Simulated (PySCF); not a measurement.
NMR shielding calculation, with input and output: C$_{4}$H$_{6}$Si$_{2}$

The run: NMR shielding calculation of C$_{4}$H$_{6}$Si$_{2}$, SMILES C#C[SiH2]C#C[SiH3]. Method and program: GIAO CAM-B3LYP/6-31G* NMR shielding, non-relativistic, gas phase (PySCF 2.14.0).

The geometry comes from this level: GFN2-xTB. It belongs to a series of runs on one base structure; here: CAM-B3LYP/6-31G*; grid level 1. Figures and captions count atoms from 1; the log counts them from 0 in places.

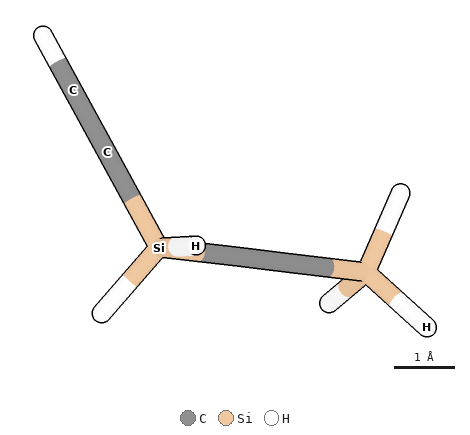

**Figure 1.** The structure (stick view, seen at a tilt). Bond lengths as drawn: C–C 1.20 to 1.21 Å, C–H 1.05 Å, C–Si 1.85 Å and H–Si 1.47 Å.

## Key numbers

| quantity | value |
| --- | --- |
| outcome | converged |
| total energy | −734.767155 hartree |
| HOMO | −9.13 eV |
| LUMO | 0.86 eV |
| dipole moment | 0.32 D |
| isotropic shielding, C | 92.2 to 122.3 ppm |
| isotropic shielding, Si | 486.1 to 486.5 ppm |
| isotropic shielding, H | 27.8 to 30.6 ppm |
| hardware | 1 CPU thread, shared host |
| wall time | 8.6 s |
| peak memory | 0.53 GiB |

## Notes

Settings chosen away from the usual ones: CAM-B3LYP/6-31G*; grid level 1.

## The input
```
{"job": {"kind": "nmr", "xc": "CAM-B3LYP", "basis": "6-31G*", "pop": true, "grid": 1}, "charge": 0, "multiplicity": 1}
C     -3.161196     1.717821     0.168770
C     -2.582451     0.664493     0.160581
Si    -1.697798    -0.961813     0.153588
C      0.113580    -0.591737     0.051770
C      1.300069    -0.358617    -0.014950
Si     3.109243     0.005472    -0.118776
H     -3.665876     2.641407     0.173430
H     -1.983579    -1.668954     1.408798
H     -2.109406    -1.728077    -1.029959
H      3.837409    -1.155984     0.400997
H      3.450102     0.239885    -1.524830
H      3.391101     1.195419     0.688684
```

The first line tells a small driver script what to run in PySCF; the rest is the geometry in Å.

Command:
```bash
OMP_NUM_THREADS=1 python <driver script> task.json out
```

## What the program printed
```
final grid: 48376 points
cycle   1  E = -734.7136216770  dE =  4.599e-01  |g| = 4.195e-01  |ddm| = 3.494e+00
cycle   2  E = -734.7418215940  dE = -2.820e-02  |g| = 2.936e-01  |ddm| = 8.870e-01
cycle   3  E = -734.7665277722  dE = -2.471e-02  |g| = 4.625e-02  |ddm| = 3.329e-01
cycle   4  E = -734.7667492225  dE = -2.215e-04  |g| = 3.988e-02  |ddm| = 7.301e-02
cycle   5  E = -734.7671463691  dE = -3.971e-04  |g| = 5.537e-03  |ddm| = 3.510e-02
cycle   6  E = -734.7671536824  dE = -7.313e-06  |g| = 2.496e-03  |ddm| = 6.581e-03
cycle   7  E = -734.7671551362  dE = -1.454e-06  |g| = 8.344e-04  |ddm| = 2.300e-03
cycle   8  E = -734.7671553208  dE = -1.846e-07  |g| = 1.453e-04  |ddm| = 8.201e-04
cycle   9  E = -734.7671553286  dE = -7.747e-09  |g| = 2.617e-05  |ddm| = 2.081e-04
cycle  10  E = -734.7671553290  dE = -3.855e-10  |g| = 5.838e-06  |ddm| = 5.637e-05
converged SCF energy = -734.7671553290

GIAO shielding tensors (ppm)
atom      isotropic    diamagn.    paramagn.     s11        s22        s33       span
  0 C      104.074     270.210    -166.136     28.156     30.674    253.392    225.236
  1 C      122.308     256.055    -133.747     36.154     41.362    289.408    253.254
  2 Si     486.495     886.583    -400.088    483.883    485.984    489.617      5.734
  3 C       92.239     261.400    -169.161      3.359      8.003    265.356    261.996
  4 C       93.994     261.281    -167.287      7.268      9.832    264.881    257.613
  5 Si     486.070     885.800    -399.730    483.063    484.063    491.084      8.020
  6 H       30.627      30.866      -0.239     26.016     26.137     39.727     13.711
  7 H       27.775      29.310      -1.535     24.461     26.312     32.551      8.090
  8 H       27.776      29.423      -1.647     24.468     26.306     32.555      8.087
  9 H       28.202      29.640      -1.438     24.935     26.658     33.012      8.077
 10 H       28.185      30.418      -2.233     24.918     26.705     32.931      8.012
 11 H       28.174      30.812      -2.638     24.897     26.771     32.855      7.958
```

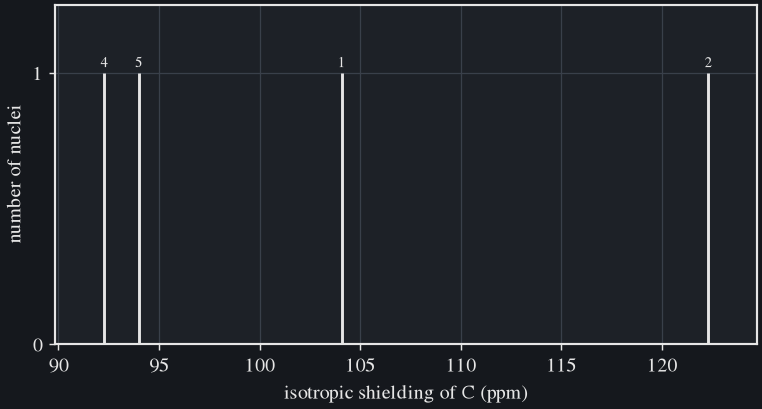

**Figure 2.** Isotropic shieldings of the carbon nuclei in this fixed geometry, labelled by atom number; shielding grows to the right, so chemical shift grows to the left. The least shielded is C4 (92.2 ppm), the most shielded C2 (122.3 ppm).

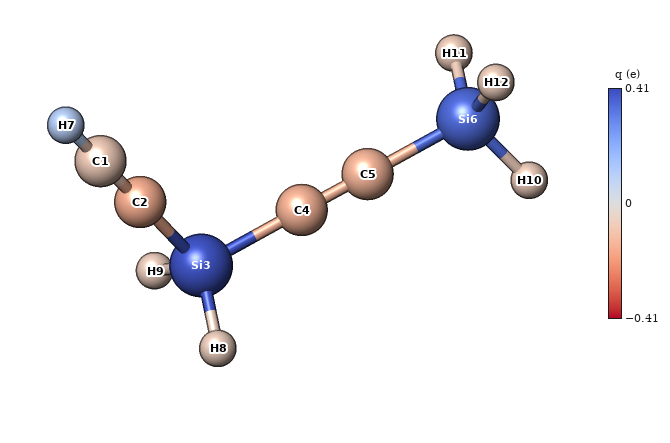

**Figure 3.** Hirshfeld charges, as the colour of each atom (ball-and-stick view, seen at a tilt; atoms are numbered from 1 in the order of the input). By element: C −0.16 to −0.08, Si +0.35 to +0.39 and H −0.07 to +0.10 e.

Hardware used: one thread of Intel Xeon Platinum 8488C. The machine was shared with other jobs.
